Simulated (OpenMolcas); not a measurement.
## BNH₆: excited-state calculation (part 1 of 4)

- system: BNH₆ (B(NH3)H3)
- method: MC-PDFT (tBLYP)/ANO-XS-VDZ (OpenMolcas 26.06)

The geometry comes from this level: GFN2-xTB.

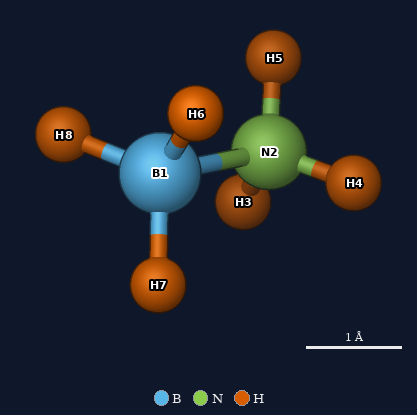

**Figure 1.** The structure (ball-and-stick view, seen at a tilt; atoms are numbered from 1 in the order of the input). Bond lengths as drawn: B–H 1.19 Å, B–N 1.66 Å and H–N 1.01 Å.

**Input**
```
&GATEWAY
COORD=mol.xyz
BASIS=ANO-XS-VDZ
GROUP=NoSym
RICD
&SEWARD
&RASSCF
FILEORB=$CurrDir/step2.RasOrb
SPIN=1
NACTEL=4 0 0
INACTIVE=7
RAS2=5
CIROOT=5 5 1
ORBLISTING=Few
XMSI
&MCPDFT
KSDFT=T:BLYP
MSPDFT
LAMBDA=0.25
```

**File mol.xyz**
```
8

B     -0.002200     0.002970    -0.830690
N      0.002130    -0.003040     0.827960
H     -0.956060     0.034440     1.153510
H      0.515830     0.807160     1.152720
H      0.449590    -0.854150     1.146140
H      1.143350    -0.032090    -1.152840
H     -0.545010     1.015160    -1.144860
H     -0.607620    -0.970450    -1.151930
```

Hardware: 1 thread of Intel Xeon (Sapphire Rapids), 64 GiB of memory available, shared host.

Command:
```bash
export MOLCAS_MEM=1860
pymolcas step6.inp > step6.log
```

**The program's output**
```
--- Start Module: gateway ---

                                              &GATEWAY

                       available to each process: 1.9 GB of memory, 1 thread

++    Symmetry information:
      ---------------------

                    Character Table for C1

                             E
                    a        1  x, y, xy, Rz, z, xz, Ry, yz, Rx, I
--

++    Basis set information:
      ----------------------

      Basis set label: B.ANO-XS...3S2P.

      Electronic valence basis set:
      ------------------
      Associated Effective Charge   5.000000 au
      Associated Actual Charge      5.000000 au
      Nuclear Model: Finite nucleus - Gaussian distribution
        Gaussian exponent, Xi/bohr**(-2):  7.11787E+08

      Shell  nPrim  nBasis  Cartesian Spherical Contaminant
         s       8       3        X
         p       4       2        X

      Basis set label: N.ANO-XS...3S2P.

      Electronic valence basis set:
      ------------------
      Associated Effective Charge   7.000000 au
      Associated Actual Charge      7.000000 au
      Nuclear Model: Finite nucleus - Gaussian distribution
        Gaussian exponent, Xi/bohr**(-2):  6.28656E+08

      Shell  nPrim  nBasis  Cartesian Spherical Contaminant
         s       8       3        X
         p       4       2        X

      Basis set label: H.ANO-XS...2S.

      Electronic valence basis set:
      ------------------
      Associated Effective Charge   1.000000 au
      Associated Actual Charge      1.000000 au
      Nuclear Model: Finite nucleus - Gaussian distribution
        Gaussian exponent, Xi/bohr**(-2):  2.12482E+09

      Shell  nPrim  nBasis  Cartesian Spherical Contaminant
         s       4       2        X
--

++    Molecular structure info:
      -------------------------

                    ************************************************
                    **** Cartesian Coordinates / bohr, angstrom ****
                    ************************************************

     Center  Label                x              y              z                     x              y              z
        1      B1              -0.004157       0.005612      -1.569777             -0.002200       0.002970      -0.830690
        2      N2               0.004025      -0.005745       1.564618              0.002130      -0.003040       0.827960
        3      H3              -1.806692       0.065082       2.179818             -0.956060       0.034440       1.153510
        4      H4               0.974777       1.525311       2.178325              0.515830       0.807160       1.152720
        5      H5               0.849602      -1.614110       2.165891              0.449590      -0.854150       1.146140
        6      H6               2.160618      -0.060641      -2.178552              1.143350      -0.032090      -1.152840
        7      H7              -1.029920       1.918374      -2.163472             -0.545010       1.015160      -1.144860
        8      H8              -1.148235      -1.833885      -2.176832             -0.607620      -0.970450      -1.151930

                    ***************************************
                    *    InterNuclear Distances / bohr    *
                    ***************************************

               1 B1            2 N2            3 H3            4 H4            5 H5            6 H6
    1 B1       0.000000
    2 N2       3.134425        0.000000
    3 H3       4.160784        1.913683        0.000000
    4 H4       4.161258        1.913930        3.141471        0.000000
    5 H5       4.160242        1.913992        3.142574        3.141940        0.000000
    6 H6       2.249722        4.320327        5.894976        4.785796        4.796479        0.000000
    7 H7       2.250182        4.320871        4.785628        4.798386        5.895288        3.754499
    8 H8       2.249707        4.320677        4.797920        5.895657        4.785279        3.754052

               7 H7            8 H8
    7 H7       0.000000
    8 H8       3.754148        0.000000

                    *******************************************
                    *    InterNuclear Distances / angstrom    *
                    *******************************************

               1 B1            2 N2            3 H3            4 H4            5 H5            6 H6
    1 B1       0.000000
    2 N2       1.658667        0.000000
    3 H3       2.201792        1.012677        0.000000
    4 H4       2.202043        1.012808        1.662395        0.000000
    5 H5       2.201505        1.012841        1.662979        1.662643        0.000000
    6 H6       1.190502        2.286219        3.119487        2.532534        2.538187        0.000000
    7 H7       1.190745        2.286507        2.532445        2.539197        3.119652        1.986795
    8 H8       1.190494        2.286404        2.538950        3.119848        2.532261        1.986559

               7 H7            8 H8
    7 H7       0.000000
    8 H8       1.986609        0.000000

                    **************************************
                    *    Valence Bond Angles / degree    *
                    **************************************
                          Atom centers                 Phi
                      6 H6       1 B1       7 H7       113.10
                      6 H6       1 B1       8 H8       113.09
                      7 H7       1 B1       8 H8       113.08
                      3 H3       2 N2       4 H4       110.32
                      3 H3       2 N2       5 H5       110.37
                      4 H4       2 N2       5 H5       110.33
--

            Nuclear Potential Energy             40.78641137 au

--- Stop Module: gateway /rc=_RC_ALL_IS_WELL_ ---

--- Start Module: seward ---

                                              &SEWARD

                       available to each process: 1.9 GB of memory, 1 thread

               SEWARD will generate:
                  Multipole Moment integrals up to order  2
                  Kinetic Energy integrals
                  Nuclear Attraction integrals (finite nuclei - Gaussian type)
                  One-Electron Hamiltonian integrals
                  Velocity integrals
                  Orbital angular momentum around (  0.0003  -0.0006   0.1492 )
                  Velocity quadrupole around (  0.0003  -0.0006   0.1492 )
                  RI decomposed two-electron repulsion integrals stored Cholesky style
                   - acCD auxiliary basis
                   - CD Threshold:   1.00E-04

                   Integrals are discarded if absolute value <: 1.00E-14
                   Integral cutoff threshold is set to       <: 1.00E-16

            Nuclear Potential Energy             40.78641137 au

      Basis set specifications :
      Symmetry species         a
      Basis functions           30

--- Stop Module: seward /rc=_RC_ALL_IS_WELL_ ---

--- Start Module: rasscf ---

                                              &RASSCF

                       available to each process: 1.9 GB of memory, 1 thread

      Header of the ONEINT file:
      --------------------------

      OrdInt status: non-squared

      Cartesian coordinates in angstrom:
      -----------------------------------------------------
      No.  Label        X            Y            Z
      -----------------------------------------------------
       1   B1        -0.00220000   0.00297000  -0.83069000
       2   N2         0.00213000  -0.00304000   0.82796000
       3   H3        -0.95606000   0.03444000   1.15351000
       4   H4         0.51583000   0.80716000   1.15272000
       5   H5         0.44959000  -0.85415000   1.14614000
       6   H6         1.14335000  -0.03209000  -1.15284000
       7   H7        -0.54501000   1.01516000  -1.14486000
       8   H8        -0.60762000  -0.97045000  -1.15193000
      -----------------------------------------------------
      Nuclear repulsion energy =   40.78641137

++    Wave function specifications:
      -----------------------------

      Number of closed shell electrons          14
      Number of electrons in active shells       4
      Max number of holes in RAS1 space          0
      Max nr of electrons in RAS3 space          0
      Number of inactive orbitals                7
      Number of active orbitals                  5
      Number of secondary orbitals              18
      Spin quantum number                      0.0
      State symmetry                             1
--

++    Orbital specifications:
      -----------------------

      Symmetry species                           1
                                                 a
      Frozen orbitals                            0
      Inactive orbitals                          7
      Active orbitals                            5
      RAS1 orbitals                              0
      RAS2 orbitals                              5
      RAS3 orbitals                              0
      Secondary orbitals                        18
      Deleted orbitals                           0
      Number of basis functions                 30
--

++    CI expansion specifications:
      ----------------------------

      Number of CSFs                            50
      Number of spin combinations               55
      Number of determinants                   100
      Number of root(s) required                 5
      Root chosen for geometry opt.              5
      CI roots used                              1     2     3     4     5
      weights                                0.200 0.200 0.200 0.200 0.200
      highest root included in the CI            5
      max. size of the explicit Hamiltonian     50
--

++    Optimization specifications:
      ----------------------------

      RASSCF algorithm: LK RI/DF
      Maximum number of macro iterations       200
      Maximum number of SX iterations          100
      Threshold for RASSCF energy            1.000E-08
      Threshold for max MO rotation          1.000E-01
      Threshold for max BLB element          1.000E-04
      Level shift parameter                  5.000E-01
      Make Quasi-Newton update
--

      The MO-coefficients are taken from the file:
      step2.RasOrb
      Title: RASSCF average (pseudo-natural) orbitals

      Total molecular charge    0.00

      ************************************************************************************************************************
      *                                            Wave function control section                                             *
      ************************************************************************************************************************

                                         RASSCF iterations: Energy and convergence statistics
                                         ----------------------------------------------------

          iter iter root      energy       change     param      element    value   shift minimum  type update hh:mm:ss
 Nr of preliminary CI iterations:   1
        1   1    4    0   -82.28342333    0.00E+00  -5.96E-05    5  13 1 -1.11E-05   0.30   0.00    SX    NO    0:00:00
        2   1    3    0   -82.28342333   -1.59E-09   3.29E-05    5  13 1 -5.56E-06   0.30   0.00    SX    NO    0:00:00
        3   1    3    0   -82.28342333   -7.58E-10   2.38E-05    7   8 1  4.96E-06   0.30   0.00    SX    NO    0:00:00
        4   1    3    0   -82.28342333   -4.64E-10   2.15E-05    7   8 1  4.50E-06   0.30   0.00    SX    NO    0:00:00
      Convergence after  4 iterations
        5   1    3    0   -82.28342333   -3.20E-10   2.15E-05    7   8 1  4.06E-06   0.30   0.00    SX    NO    0:00:00

 =======================================================================

           Do_Rotate.txt is found in scratch directory.
           Following properties are for XMS intermediate states.

 =======================================================================

      ************************************************************************************************************************
                                                      Wave function printout:
                       occupation of active orbitals, and spin coupling of open shells (u,d: Spin up or down)
      ************************************************************************************************************************

      Note: transformation to natural orbitals
      has been made, which may change the order of the CSFs.

      printout of CI-coefficients larger than  0.05 for root  1
      energy=     -82.559354
      conf/sym  11111     Coeff  Weight
             1  22000  -0.99632 0.99266
            13  20002   0.08226 0.00677

      printout of CI-coefficients larger than  0.05 for root  2
      energy=     -82.257185
      conf/sym  11111     Coeff  Weight
             5  u2d00   0.99440 0.98883
            27  uud0d  -0.05424 0.00294
            35  u0d02   0.07916 0.00627

      printout of CI-coefficients larger than  0.05 for root  3
      energy=     -82.252195
      conf/sym  11111     Coeff  Weight
             2  2ud00  -0.99377 0.98758
            11  20u0d   0.10725 0.01150

      printout of CI-coefficients larger than  0.05 for root  4
      energy=     -82.174584
      conf/sym  11111     Coeff  Weight
             3  2u0d0   0.99360 0.98724
             6  u20d0   0.05031 0.00253
            12  200ud  -0.09822 0.00965

      printout of CI-coefficients larger than  0.05 for root  5
      energy=     -82.173798
      conf/sym  11111     Coeff  Weight
             3  2u0d0   0.05039 0.00254
             6  u20d0  -0.99263 0.98532
            28  uu0dd   0.05756 0.00331
            36  u00d2  -0.07827 0.00613

      Natural orbitals and occupation numbers for root  1
      sym 1:   1.999850   1.986246   0.000044   0.000077   0.013782

      Natural orbitals and occupation numbers for root  2
      sym 1:   0.999669   1.986644   1.000317   0.000044   0.013327

      Natural orbitals and occupation numbers for root  3
      sym 1:   1.999367   0.993563   1.006542   0.000102   0.000425

      Natural orbitals and occupation numbers for root  4
      sym 1:   1.999240   1.000474   0.000097   0.999570   0.000620

      Natural orbitals and occupation numbers for root  5
      sym 1:   1.014463   1.986273   0.000101   0.985532   0.013631

      ************************************************************************************************************************
      *                                                    Final results                                                     *
      ************************************************************************************************************************

++    Final optimization conditions:
      ------------------------------

      Average CI energy                             -82.28342333
      RASSCF energy for state  5                    -82.17379842
      Super-CI energy                                -0.00000000
      RASSCF energy change                           -0.00000000
      Max change in MO coefficients               2.911E-05
      Max non-diagonal density matrix element     2.152E-05
      Maximum BLB matrix element                  4.064E-06
      (orbital pair   7,   8 in symmetry   1)
      Norm of electronic gradient            1.100E-01
--

      Final state energy(ies):
      ------------------------

::    RASSCF root number  1 Total energy:    -82.55935421
::    RASSCF root number  2 Total energy:    -82.25718463
::    RASSCF root number  3 Total energy:    -82.25219543
::    RASSCF root number  4 Total energy:    -82.17458397
::    RASSCF root number  5 Total energy:    -82.17379842

++    Molecular orbitals:
      -------------------

      Pseudonatural active orbitals and approximate occupation numbers

      Molecular orbitals for symmetry species 1: a

      Orbital                 1         2         3         4         5         6         7         8         9        10
      Energy           -15.5910   -7.6320   -1.2193   -0.7494   -0.6964   -0.6959   -0.5283   -0.4271   -0.4328    0.1280
      Occ. No.           2.0000    2.0000    2.0000    2.0000    2.0000    2.0000    2.0000    1.5997    1.5859    0.4002
```

The OpenMolcas run behind this (8 atoms in its input) needed 5.1 s of wall time on one thread of Intel Xeon Platinum 8488C (Sapphire Rapids). The machine was shared, so the time is rough.
